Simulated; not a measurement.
**C$_{3}$H$_{7}$Ga: density, localisation and related maps**

Input file:

```
basis:
  gaussian:
    orbitals: def2-TZVPD
crystal:
  periodic: [false, false, false]
  atoms:
    - {symbol: C, position_ang: [-0.303611, 0.259558, 0.863033]}
    - {symbol: C, position_ang: [-0.998456, -0.956649, 0.264750]}
    - {symbol: C, position_ang: [-0.678704, -1.152807, -1.218123]}
    - {symbol: Ga, position_ang: [-1.346261, 0.341422, -2.454307]}
    - {symbol: H, position_ang: [-0.606597, 1.193416, 0.356550]}
    - {symbol: H, position_ang: [-0.531603, 0.381956, 1.933174]}
    - {symbol: H, position_ang: [0.791183, 0.179667, 0.762641]}
    - {symbol: H, position_ang: [-0.720023, -1.851049, 0.852537]}
    - {symbol: H, position_ang: [-2.090560, -0.852599, 0.406410]}
    - {symbol: H, position_ang: [-1.129384, -2.092608, -1.595827]}
    - {symbol: H, position_ang: [0.414341, -1.270869, -1.361783]}
hamiltonian:
  xc: {name: PBE0}
output: {forces: true, orbitals: {seedname: orbitals}}
```

Launched as:

```sh
dft run input.yaml --threads 2 --pin off --max-ram 5220MiB --events-out events.jsonl --progress --plain --runs-dir runs
```

Geometry: PBE0-D4/def2-SVP.

All numbers below come from isolated molecule in a Gaussian basis; Kohn-Sham density functional theory, functional PBE0.

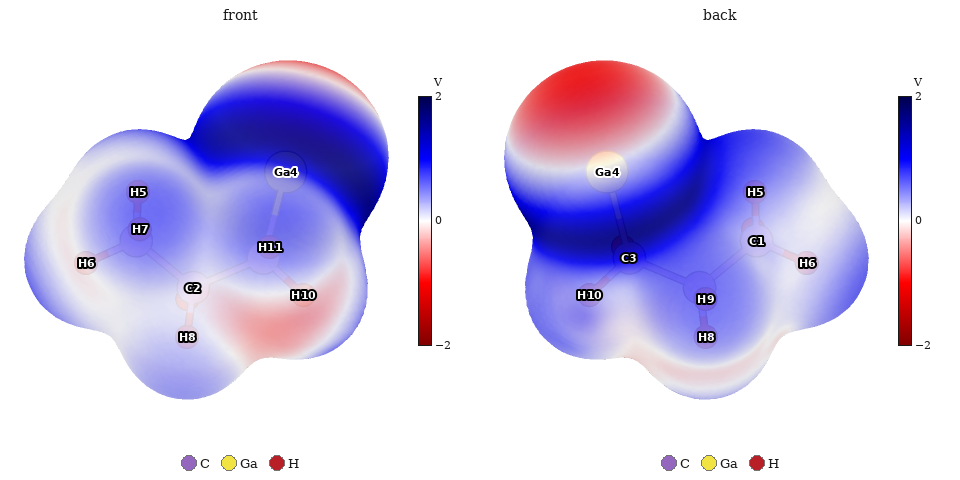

Figure 1. The electrostatic potential painted on the density surface at 0.002 e/bohr³, seen from the front and from behind; red is negative and blue positive.

> Where is the surface potential most negative and most positive?

The most negative region (about −0.9 V, or −21 kcal/mol for a unit charge) lies over C3, the most positive (about +1.7 V, or +39 kcal/mol for a unit charge) over Ga4.

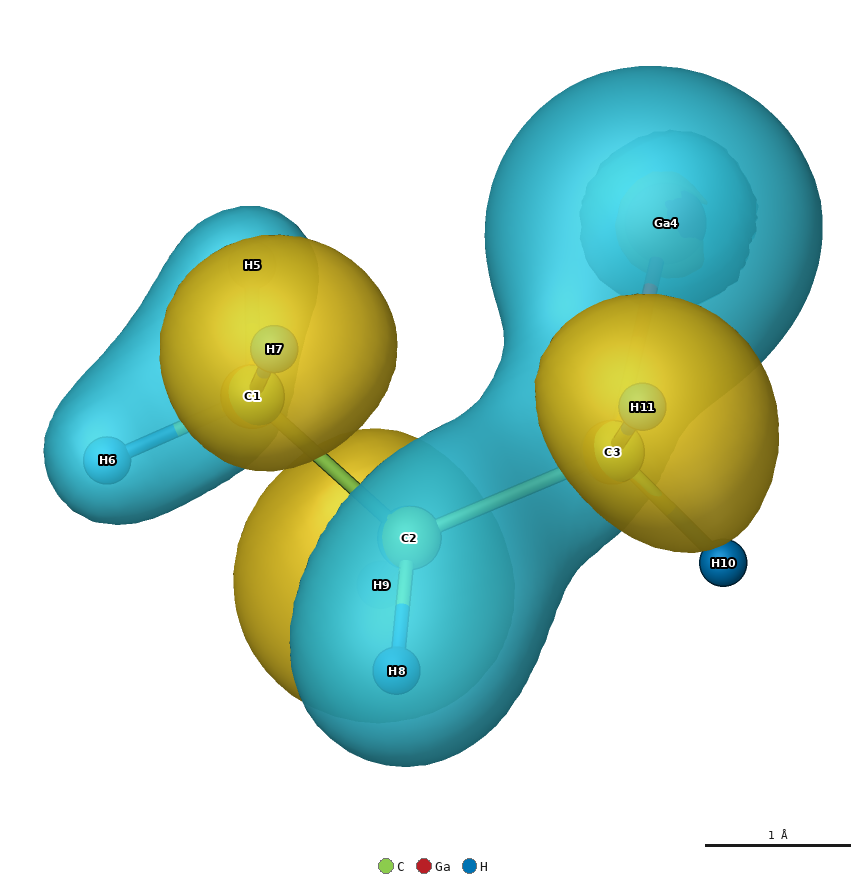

Figure 2. The HOMO−1 at ±0.1 Å⁻³ᐟ² (yellow and cyan are the two phases), seen at a tilt.

> Describe this orbital and give its energy.

By Hirshfeld shares it lies mainly on C2 (about 25 %), Ga4 (about 15 %), H9 (about 15 %), C3 (about 10 %), C1 (about 10 %) and H11 (about 5 %). Its energy is −9.12 eV.

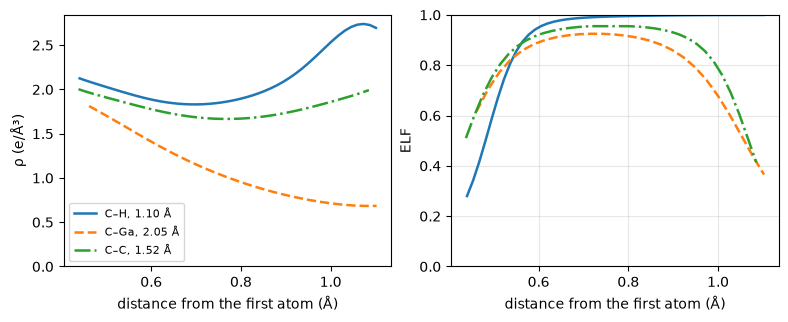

Figure 3. Electron density and ELF along straight lines between neighbouring atoms. The curves leave out the atomic cores.

> Compare the contacts.

C–H (1.10 Å): ρ is about 2 e/Å³ halfway; the ELF climbs to about 1 towards the hydrogen, as it does in any bond to H: an ordinary covalent bond to hydrogen.
C–Ga (2.05 Å): ρ at the midpoint is about 0.7 e/Å³; the ELF peaks at about 0.90 in the valence shell of C, 0.7 Å from its nucleus, and is about 0.60 at the midpoint.
C–C (1.52 Å): ρ is about 1.7 e/Å³ halfway; the ELF peaks at about 0.95 between the atoms (a covalent bond).

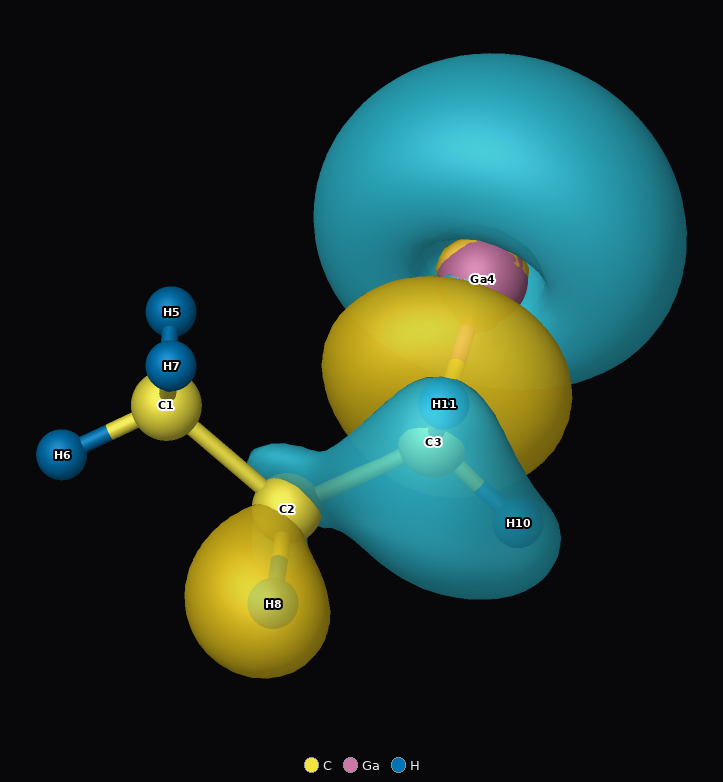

Figure 4. The HOMO at ±0.08 Å⁻³ᐟ² (yellow and cyan are the two phases), seen at a tilt.

> What is the character of this orbital?

Its weight (Hirshfeld) is mainly on Ga4 (about 60 %) and C3 (about 25 %). Its energy is −5.42 eV.

Cost: the run behind this (11 atoms in its input) took 4.5 s on 2 threads of Intel Xeon 6975P-C (Granite Rapids). The host was shared, and the program was a development build.
